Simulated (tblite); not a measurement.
Geometry relaxation, with input and output: C3H9ClOSi3 (part 1 of 4)

System: C3H9ClOSi3.
Method: GFN2-xTB geometry optimisation, gas phase (tblite 0.8.0).

It belongs to a series of runs on one base structure; here: SiH2 inserted into a O-Si bond.

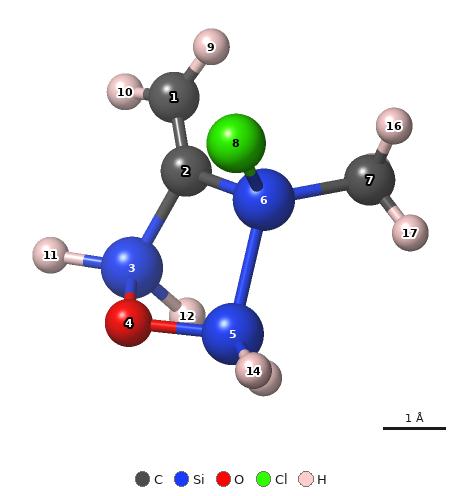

The input geometry (ball-and-stick view, seen at a tilt; atoms are numbered from 1 in the order of the input).

The input
```
{"job": {"kind": "relax", "xc": "GFN2-xTB", "basis": "xTB"}, "charge": 0, "multiplicity": 1}
C      0.662500     2.315900     0.347200
C     -0.033100     1.189800     0.367100
Si    -1.784800     0.900800    -0.138100
O     -2.418800    -0.312400     0.911300
Si    -1.340600    -1.604000     0.520900
Si     0.566000    -0.484100     0.944100
C      1.998200    -1.082700    -0.065200
Cl     0.943300    -0.447000     2.995700
H      1.685900     2.311200     0.688100
H      0.145400     3.205900    -0.011800
H     -2.591000     2.116900    -0.136800
H     -1.724400     0.237900    -1.460600
H     -1.520000    -1.843300    -0.901800
H     -1.490000    -2.771900     1.348400
H      2.114500    -0.528700    -1.018100
H      2.917900    -1.023000     0.562700
H      1.862000    -2.169300    -0.313500
```

The first line tells a small driver script what to run in tblite; the rest is the geometry in Å.

Run as:
```bash
OMP_NUM_THREADS=1 python <driver script> task.json out
```

Log
```
step      E/eV     max force
  0    -676.51707    2.688
  1    -676.76232    1.684
  2    -676.89375    0.859
  3    -676.95962    0.903
  4    -677.10912    0.752
  5    -677.19525    0.791
  6    -677.25283    0.605
  7    -677.31879    0.635
  8    -677.38454    0.644
  9    -677.44608    0.653
 10    -677.49329    0.585
 11    -677.53605    0.421
 12    -677.57791    0.545
 13    -677.62084    0.584
 14    -677.66672    0.479
 15    -677.69717    0.331
 16    -677.71283    0.300
 17    -677.72921    0.300
 18    -677.74687    0.355
 19    -677.76300    0.345
 20    -677.77358    0.254
 21    -677.78173    0.383
 22    -677.78914    0.329
 23    -677.79947    0.209
 24    -677.80392    0.200
 25    -677.80888    0.218
 26    -677.81292    0.214
 27    -677.81740    0.137
 28    -677.82100    0.159
 29    -677.82395    0.142
 30    -677.82627    0.162
 31    -677.82859    0.143
 32    -677.83130    0.169
 33    -677.83418    0.159
 34    -677.83677    0.156
 35    -677.83871    0.138
 36    -677.83986    0.079
 37    -677.84058    0.084
 38    -677.84127    0.061
 39    -677.84210    0.068
 40    -677.84261    0.062
 41    -677.84330    0.060
 42    -677.84390    0.060
 43    -677.84449    0.051
 44    -677.84493    0.041
 45    -677.84525    0.034
 46    -677.84549    0.029
 47    -677.84566    0.026
 48    -677.84580    0.028
 49    -677.84592    0.028
 50    -677.84606    0.030
 51    -677.84619    0.030
 52    -677.84630    0.023
 53    -677.84638    0.022
 54    -677.84646    0.021
 55    -677.84656    0.026
 56    -677.84670    0.036
 57    -677.84689    0.040
 58    -677.84714    0.035
 59    -677.84743    0.050
 60    -677.84775    0.054
 61    -677.84810    0.046
 62    -677.84843    0.040
 63    -677.84872    0.034
 64    -677.84898    0.043
 65    -677.84927    0.046
 66    -677.84960    0.046
 67    -677.84995    0.043
 68    -677.85031    0.048
 69    -677.85067    0.047
 70    -677.85108    0.047
 71    -677.85162    0.068
 72    -677.85245    0.079
 73    -677.85202    0.168
 74    -677.85351    0.055
 75    -677.85401    0.058
 76    -677.85477    0.156
 77    -677.85592    0.066
 78    -677.85656    0.058
 79    -677.85770    0.102
 80    -677.85816    0.043
 81    -677.85844    0.041
 82    -677.85988    0.054
 83    -677.86040    0.058
 84    -677.86125    0.082
 85    -677.86170    0.074
 86    -677.86215    0.073
 87    -677.86259    0.048
 88    -677.86316    0.080
 89    -677.86402    0.072
 90    -677.86503    0.065
 91    -677.86578    0.081
 92    -677.86607    0.079
 93    -677.86645    0.042
 94    -677.86663    0.031
 95    -677.86680    0.030
 96    -677.86701    0.030
 97    -677.86721    0.037
 98    -677.86741    0.033
 99    -677.86766    0.037
100    -677.86804    0.054
101    -677.86857    0.053
102    -677.86907    0.077
103    -677.86888    0.097
104    -677.86968    0.033
105    -677.86984    0.029
106    -677.87001    0.018
107    -677.87005    0.015
108    -677.87010    0.014
109    -677.87014    0.018
110    -677.87023    0.026
111    -677.87035    0.029
112    -677.87049    0.026
113    -677.87056    0.019
114    -677.87060    0.016
115    -677.87063    0.014
116    -677.87067    0.017
117    -677.87071    0.016
118    -677.87074    0.014
119    -677.87075    0.007
```

Trajectory as extended XYZ (Å, eV, eV/Å), 48 of the 120 frames kept, from step=0 to step=119
```
17
Properties=species:S:1:pos:R:3:forces:R:3 step=0 energy=-676.51707
C     0.6625    2.3159    0.3472   -0.5570   0.1050  -0.1740
C    -0.0331    1.1898    0.3671    0.5060   0.0670   0.3800
Si   -1.7848    0.9008   -0.1381   -1.8560  -0.0450   0.2310
O    -2.4188   -0.3124    0.9113    1.8530  -0.0950  -1.9450
Si   -1.3406   -1.6040    0.5209   -1.0740   0.3670   0.8600
Si    0.5660   -0.4841    0.9441    0.0860  -0.1400   1.3380
C     1.9982   -1.0827   -0.0652    1.4230  -1.0420  -0.5020
Cl    0.9433   -0.4470    2.9957    0.0920   0.0620  -0.5740
H     1.6859    2.3112    0.6881   -0.0510   0.4730  -0.1250
H     0.1454    3.2059   -0.0118    0.6840   0.0280   0.1870
H    -2.5910    2.1169   -0.1368   -0.1190  -0.2900   0.1980
H    -1.7244    0.2379   -1.4606   -0.1600   0.4950  -0.0120
H    -1.5200   -1.8433   -0.9018   -0.1330  -0.4530  -0.0590
H    -1.4900   -2.7719    1.3484   -0.5650  -0.2110   0.1790
H     2.1145   -0.5287   -1.0181    0.1550  -0.3850   0.7370
H     2.9179   -1.0230    0.5627   -0.5110   0.0570  -0.8530
H     1.8620   -2.1693   -0.3135    0.2260   1.0050   0.1340
17
Properties=species:S:1:pos:R:3:forces:R:3 step=3 energy=-676.95962
C     0.6468    2.3120    0.3456    0.1440   0.2410   0.0390
C    -0.0350    1.1848    0.3847   -0.4500  -0.4510   0.1420
Si   -1.8410    0.9096   -0.1400    0.6110   0.4900  -0.4490
O    -2.3443   -0.3153    0.8170   -0.3640  -0.0530  -0.1100
Si   -1.3712   -1.6048    0.5542    0.5880  -0.5670  -0.1400
Si    0.5812   -0.5037    0.9924   -0.0760  -0.1240  -0.2790
C     2.0329   -1.1087   -0.0713   -0.3120   0.2070   0.3200
Cl    0.9542   -0.4422    2.9747    0.2640   0.0700   0.2380
H     1.6777    2.3432    0.6778   -0.1140   0.2520  -0.1000
H     0.1802    3.2201   -0.0061    0.2370   0.1170   0.0100
H    -2.6126    2.1110   -0.1207   -0.5170   0.1890   0.2570
H    -1.7376    0.2731   -1.4626   -0.1830   0.4160  -0.1960
H    -1.5273   -1.8727   -0.8924   -0.0360  -0.3550   0.3140
H    -1.5334   -2.7851    1.3623   -0.6410  -0.1450   0.2320
H     2.1279   -0.5457   -0.9866    0.1420   0.0770  -0.0790
H     2.9186   -1.0204    0.5250    0.5790   0.0000  -0.0500
H     1.8759   -2.1430   -0.3145    0.1280  -0.3640  -0.1470
17
Properties=species:S:1:pos:R:3:forces:R:3 step=5 energy=-677.19525
C     0.6276    2.2983    0.3500    0.4450   0.6530   0.0400
C    -0.0599    1.1717    0.4148    0.1320  -0.0620  -0.0440
Si   -1.8377    0.9664   -0.1841    0.1950  -0.0110   0.2590
O    -2.3068   -0.3261    0.7107   -0.3440  -0.2440   0.1530
Si   -1.3447   -1.6613    0.5734   -0.0360   0.0100  -0.1020
Si    0.5890   -0.5372    1.0122   -0.2290   0.3650  -0.2540
C     2.0391   -1.1138   -0.0466    0.4240  -0.1650  -0.1420
Cl    0.9936   -0.4299    2.9799    0.2580   0.0530   0.3290
H     1.6618    2.3994    0.6592   -0.0200  -0.2490   0.0870
H     0.2350    3.2493   -0.0016   -0.2280  -0.2830  -0.0380
H    -2.6882    2.1240   -0.0771   -0.2610  -0.0100   0.2140
H    -1.7698    0.3519   -1.4900   -0.0550   0.2520  -0.6780
H    -1.5376   -1.9411   -0.8513    0.0880  -0.4270  -0.0050
H    -1.6450   -2.8125    1.4008   -0.4780   0.0710   0.1440
H     2.1547   -0.5543   -0.9634   -0.1250   0.1730  -0.1440
H     2.9783   -1.0187    0.4827    0.1090  -0.0990   0.1100
H     1.9036   -2.1540   -0.3299    0.1250  -0.0270   0.0700
17
Properties=species:S:1:pos:R:3:forces:R:3 step=8 energy=-677.38454
C     0.6427    2.3257    0.3611   -0.1490  -0.3250   0.0050
C    -0.0493    1.1888    0.4308    0.1480   0.3410  -0.2280
Si   -1.8292    1.0025   -0.1979   -0.4750  -0.4340  -0.0130
O    -2.3089   -0.3603    0.6230    0.0810   0.1190  -0.1010
Si   -1.3393   -1.7128    0.5862   -0.4070   0.1860   0.1430
Si    0.5906   -0.5297    1.0066    0.4060  -0.0380   0.1720
C     2.0883   -1.1281   -0.0418   -0.0410   0.1650  -0.1050
Cl    1.0633   -0.4115    3.0146    0.0570   0.0140  -0.2930
H     1.6644    2.4187    0.6610    0.4290  -0.1740   0.2430
H     0.2458    3.2526   -0.0081   -0.3550   0.0960  -0.1190
H    -2.7825    2.1202   -0.0069    0.3160  -0.5170   0.1090
H    -1.8070    0.4731   -1.5903    0.0300   0.4740   0.1760
H    -1.5329   -2.0686   -0.8176    0.1650  -0.3760  -0.1020
H    -1.8120   -2.8157    1.4498   -0.1190   0.4730  -0.1230
H     2.1635   -0.5433   -0.9574   -0.0500  -0.0530   0.0330
H     3.0473   -1.0313    0.4606   -0.1510  -0.0630   0.1090
H     1.9482   -2.1683   -0.3343    0.1140   0.1110   0.0940
17
Properties=species:S:1:pos:R:3:forces:R:3 step=10 energy=-677.49329
C     0.6589    2.3433    0.3680   -0.1620  -0.3220  -0.0750
C    -0.0372    1.2089    0.4208   -0.1790  -0.1500  -0.1690
Si   -1.8464    0.9923   -0.2019    0.0430  -0.0110  -0.2620
O    -2.3188   -0.3767    0.5781   -0.0150   0.1010  -0.0640
Si   -1.3620   -1.7267    0.5969    0.0780   0.0780  -0.0660
Si    0.6120   -0.5179    1.0056    0.0860  -0.2080   0.0820
C     2.1191   -1.1275   -0.0475   -0.3020   0.1850   0.1470
Cl    1.1116   -0.3993    3.0206    0.0110   0.0080  -0.3900
H     1.6920    2.4090    0.6810   -0.0720   0.0210   0.0400
H     0.2204    3.2515   -0.0200    0.0460   0.0300   0.0600
H    -2.8159    2.0797    0.0444    0.2860  -0.4330   0.1070
H    -1.8256    0.5789   -1.6469    0.0370   0.3530   0.4650
H    -1.5149   -2.1747   -0.8049    0.1760  -0.1690   0.1800
H    -1.9217   -2.7792    1.4708   -0.0300   0.4590  -0.0960
H     2.1619   -0.5355   -0.9584    0.1110  -0.0920   0.0060
H     3.0761   -1.0447    0.4611   -0.1460   0.0760   0.0270
H     1.9832   -2.1694   -0.3282    0.0320   0.0750   0.0090
17
Properties=species:S:1:pos:R:3:forces:R:3 step=13 energy=-677.62084
C     0.6564    2.3292    0.3644    0.0150   0.0570  -0.0610
C    -0.0449    1.1986    0.3932    0.0460  -0.4040   0.0150
Si   -1.8509    0.9903   -0.2359    0.4200   0.1320   0.3100
O    -2.3216   -0.3931    0.4901    0.0170  -0.1590  -0.0920
Si   -1.3732   -1.7384    0.6030    0.1820   0.0260  -0.1150
Si    0.6326   -0.5307    1.0140   -0.4970   0.0240  -0.3060
C     2.1303   -1.1139   -0.0359    0.0410  -0.1120  -0.0500
Cl    1.1815   -0.3807    2.9776    0.0580   0.0190  -0.0060
H     1.6959    2.4078    0.7034   -0.5040  -0.0630  -0.1170
H     0.2133    3.2490   -0.0199    0.2070  -0.2150   0.1520
H    -2.8377    1.9799    0.1349   -0.0780   0.1020   0.1970
H    -1.8480    0.7675   -1.6712    0.0570  -0.0100  -0.2620
H    -1.4678   -2.3389   -0.7542    0.1680   0.0460   0.2330
H    -2.0806   -2.6729    1.4926    0.0760   0.3150   0.0130
H     2.1800   -0.5388   -0.9541    0.0690   0.0330  -0.0370
H     3.0958   -1.0449    0.4585   -0.1330   0.2300   0.1290
H     2.0319   -2.1580   -0.3209   -0.1430  -0.0200  -0.0050
17
Properties=species:S:1:pos:R:3:forces:R:3 step=15 energy=-677.69717
C     0.6446    2.3043    0.3555   -0.0450  -0.0310   0.0330
C    -0.0440    1.1653    0.3697    0.2280  -0.0170   0.0900
Si   -1.8263    0.9960   -0.2436   -0.1930   0.0410   0.1070
O    -2.3204   -0.4138    0.4163    0.1450  -0.0850  -0.2580
Si   -1.3688   -1.7429    0.5983   -0.0840  -0.0800   0.0480
Si    0.6136   -0.5452    0.9983   -0.0870  -0.0560  -0.1980
C     2.1328   -1.1069   -0.0300    0.1010  -0.1140  -0.1930
Cl    1.2354   -0.3658    2.9342   -0.0040   0.0160   0.0750
H     1.6612    2.4005    0.7130   -0.0230  -0.1550   0.0160
H     0.2227    3.2326   -0.0074   -0.0700  -0.0810  -0.0140
H    -2.8492    1.9042    0.2187   -0.0670   0.2400   0.2020
H    -1.8576    0.9113   -1.6947    0.0710  -0.0800  -0.2290
H    -1.4146   -2.4563   -0.6955    0.1510   0.0850   0.0730
H    -2.1855   -2.5563    1.5055    0.1710   0.1420   0.0920
H     2.2008   -0.5411   -0.9534    0.0020   0.0680  -0.0360
H     3.0934   -1.0235    0.4701   -0.1430   0.2200   0.2010
H     2.0549   -2.1504   -0.3156   -0.1520  -0.1130  -0.0090
17
Properties=species:S:1:pos:R:3:forces:R:3 step=18 energy=-677.74687
C     0.6357    2.2857    0.3553    0.0480  -0.0570   0.0740
C    -0.0344    1.1389    0.3624   -0.3040   0.1600  -0.0910
Si   -1.8315    1.0105   -0.2461   -0.1250   0.0990  -0.2220
O    -2.3047   -0.4351    0.3379   -0.0380   0.0060  -0.2420
Si   -1.3699   -1.7534    0.6002    0.0090   0.0130   0.0430
Si    0.6002   -0.5663    0.9700    0.2480  -0.0400   0.1360
C     2.1378   -1.1133   -0.0449   -0.1090   0.0640   0.0250
Cl    1.2619   -0.3563    2.9109   -0.0910  -0.0250  -0.0900
H     1.6415    2.3775    0.7216    0.2590  -0.0840   0.0780
H     0.2182    3.2137   -0.0019   -0.1580  -0.0090  -0.0490
H    -2.8591    1.8910    0.2932    0.1290   0.0780   0.0600
H    -1.8529    0.9829   -1.7228    0.0190  -0.0230   0.2010
H    -1.3623   -2.5128   -0.6534    0.0940  -0.0420  -0.0850
H    -2.2223   -2.4725    1.5305    0.0620  -0.0730   0.2310
H     2.2155   -0.5355   -0.9599    0.0110  -0.0340  -0.0660
H     3.0688   -0.9825    0.5018   -0.1390  -0.0100   0.0310
H     2.0504   -2.1605   -0.3153    0.0860  -0.0220  -0.0350
17
Properties=species:S:1:pos:R:3:forces:R:3 step=20 energy=-677.77358
C     0.6340    2.2726    0.3612    0.0440   0.0090   0.0290
C    -0.0464    1.1310    0.3540   -0.1840   0.0670  -0.0160
Si   -1.8477    1.0279   -0.2609    0.0290   0.0180  -0.0500
O    -2.2934   -0.4510    0.2593   -0.0650  -0.0390  -0.1760
Si   -1.3714   -1.7607    0.6059   -0.0430   0.0330  -0.0240
Si    0.6058   -0.5820    0.9592   -0.1180   0.2110   0.0780
C     2.1381   -1.1164   -0.0564   -0.1270   0.0820   0.0740
Cl    1.2748   -0.3510    2.8912   -0.0690  -0.0290  -0.0330
H     1.6459    2.3549    0.7325    0.0150  -0.0500  -0.0210
H     0.2046    3.1987   -0.0014    0.0180  -0.0770   0.0510
H    -2.8603    1.8918    0.3521    0.2140  -0.0290  -0.0670
H    -1.8490    1.0313   -1.7347   -0.0510   0.0280   0.1700
H    -1.3187   -2.5562   -0.6301    0.0320  -0.0320   0.0300
H    -2.2454   -2.4219    1.5683    0.1330  -0.0440   0.1070
H     2.2262   -0.5340   -0.9685    0.0020  -0.0980  -0.0420
H     3.0420   -0.9541    0.5257   -0.0320  -0.1460  -0.0880
H     2.0540   -2.1688   -0.3178    0.2030   0.0980  -0.0240
17
Properties=species:S:1:pos:R:3:forces:R:3 step=23 energy=-677.79947
C     0.6343    2.2629    0.3667   -0.0210   0.0430  -0.0100
C    -0.0667    1.1352    0.3504    0.1300  -0.0270   0.1170
Si   -1.8513    1.0334   -0.2691   -0.0490  -0.1050   0.0610
O    -2.2998   -0.4630    0.2000   -0.0030  -0.0810  -0.0890
Si   -1.3724   -1.7562    0.6033   -0.1590  -0.0380   0.0080
Si    0.5900   -0.5658    0.9587   -0.0830  -0.0070  -0.0650
C     2.1206   -1.1079   -0.0568    0.0350  -0.0060  -0.0130
Cl    1.2690   -0.3524    2.8776   -0.0370   0.0040   0.0790
H     1.6490    2.3328    0.7356   -0.0590  -0.0400  -0.0340
H     0.1993    3.1829    0.0057    0.0790   0.1000   0.0270
H    -2.8324    1.8944    0.3760    0.0570   0.0570  -0.0050
H    -1.8511    1.0541   -1.7263   -0.0630   0.0590  -0.1190
H    -1.2902   -2.5772   -0.6180   -0.0130  -0.0140   0.1030
H    -2.2318   -2.4009    1.6042    0.1970   0.0420  -0.0570
H     2.2304   -0.5449   -0.9786   -0.0470   0.0110   0.0010
H     3.0199   -0.9545    0.5311    0.0420  -0.0130  -0.0260
H     2.0763   -2.1609   -0.3210   -0.0080   0.0150   0.0230
```

Run time: a run of the GFN2-xTB geometry optimisation behind this (17 atoms in its input) took 2.6 s of wall time on one thread of Intel Xeon, with a peak memory of 0.18 GiB. The host was shared with other jobs, which can slow a run.
